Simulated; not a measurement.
# Li5H, 6 atoms: a single-point run on a GPU

The task is the ground state of Li5H in a cell of 6 atoms at the typed geometry. How long does it take, and what comes out?

Computed with a development build (DFT, PBE, PAW, task scf, unless a step's input says otherwise).

### Step 1. The system as given

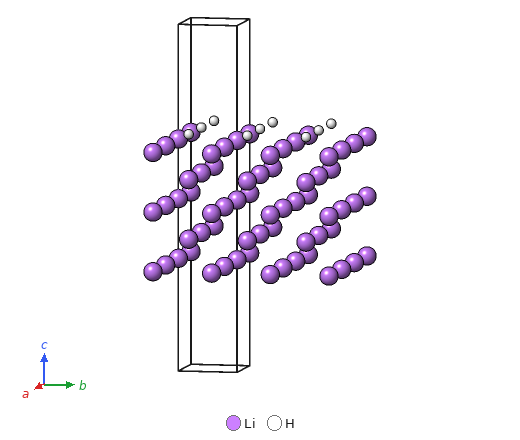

The starting structure, seen slightly off an axis (lithium purple, hydrogen white). 3×3×1 cells are drawn. Atoms on the faces are drawn again on the opposite ones.

Structure file:

```
Li H
1.0
     3.44000    0.00000    0.00000
     0.00000    3.44000    0.00000
     0.00000    0.00000   20.00000
Li H
5 1
Cartesian
  0.0000 0.0000 6.5000
  1.7200 1.7200 8.2200
  0.0000 0.0000 9.9400
  1.7200 1.7200 11.6600
  0.0000 0.0000 13.3800
  1.7200 1.7200 14.2800
```

### Step 2. The calculation

input.yaml reads:

```yaml
crystal:
  lattice:
    - [3.44, 0.0, 0.0]
    - [0.0, 3.44, 0.0]
    - [0.0, 0.0, 20.0]
  atoms:
    - { symbol: Li, position: [0.0, 0.0, 0.325] }
    - { symbol: Li, position: [0.5, 0.5, 0.411] }
    - { symbol: Li, position: [0.0, 0.0, 0.497] }
    - { symbol: Li, position: [0.5, 0.5, 0.583] }
    - { symbol: Li, position: [0.0, 0.0, 0.669] }
    - { symbol: H, position: [0.5, 0.5, 0.714] }
kpoints:
  mp_grid: { grid: [8, 8, 1] }
hamiltonian:
  xc: pbe
  pseudopotentials: { kind: paw }
magnetization:
  spin_polarized: false
scf:
  occupations: { method: fermi_dirac }
  lower_state_search: "off"
  eigensolver: { kind: davidson, mixed_precision: true }
```

On the command line:

```console
dft run input.yaml --threads 8 --max-ram=12GiB --events-out ev
```

Output is read from the event file ev (JSON lines; wall_s counts from the launch). This is an excerpt: events on set-up of hardware, phases and memory, routine notices, empty fields, the tables of k points, levels and occupations and some bookkeeping fields are left out, and numbers are rounded. The stream was stored slimmed: long arrays are kept only as their count, sum of squares and largest size, and of events that repeat many times not all were kept.

ev, shortened:

```text
{"event":"step_started","wall_s":0.026,"data":{"kind":"scf"}}
{"event":"scf_started","wall_s":0.247,"data":{"index":0,"role":"production"}}
{"event":"scf_iter","wall_s":0.601,"data":{"iter":1,"output_side_evaluated":false,"harris_foulkes_ev":-1039.376707,"e_count_term_ev":0.0,"delta":0.01805,"dr2_ev":5.970033,"dr2_onsite_ev":0.000875,"dr2_onsite_gated":true,"dr2_pauli_tau_gated":false,"ethr_ev":0.0373,"mixer_reset":false}}
[...]
{"event":"finished","wall_s":1.944,"data":{"n_iterations":13,"converged":true,"free_energy_ev":-1038.49102,"memory":{"peak_rss_gib":1.730042}}}
{"event":"device_alloc_peak","wall_s":1.950,"data":{"alloc_peak_gib":[3.996103]}}
{"event":"step_finished","wall_s":1.951,"data":{"kind":"scf"}}
```

It took 2.7 s on 1 × NVIDIA GB300 with 8 threads of Arm Neoverse V2 (Grace), shared host; peak host memory 1.7 GiB. Peak allocation on the GPU: 4 GiB.

### Step 3. Read from the stream

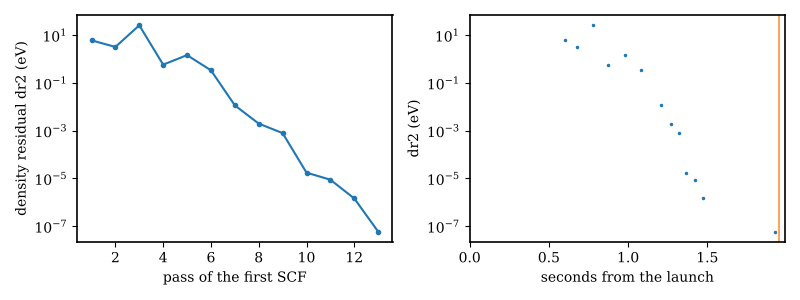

Density residual in the first SCF (left) and of all passes against time (right; orange lines mark finished steps).

The clock, by part of the run:

| stage | seconds | share (%) |
| --- | --- | --- |
| start-up | 0.25 | 13 |
| first SCF | 1.7 | 86 |
| all after it | 0.027 | 1 |

### Step 4. Outcome

| quantity | value |
| --- | --- |
| time per pass of the first SCF | 0.13 s |
| free energy | -1038.4910 eV (-173.0818 eV/atom) |
| electrons solved for | 16 |
| SCF passes in all | 13 |
| wall time | 2.7 s (1 × NVIDIA GB300 with 8 threads of Arm Neoverse V2 (Grace), shared host) |

The largest share of the engine's clock (86 %) was the first SCF.
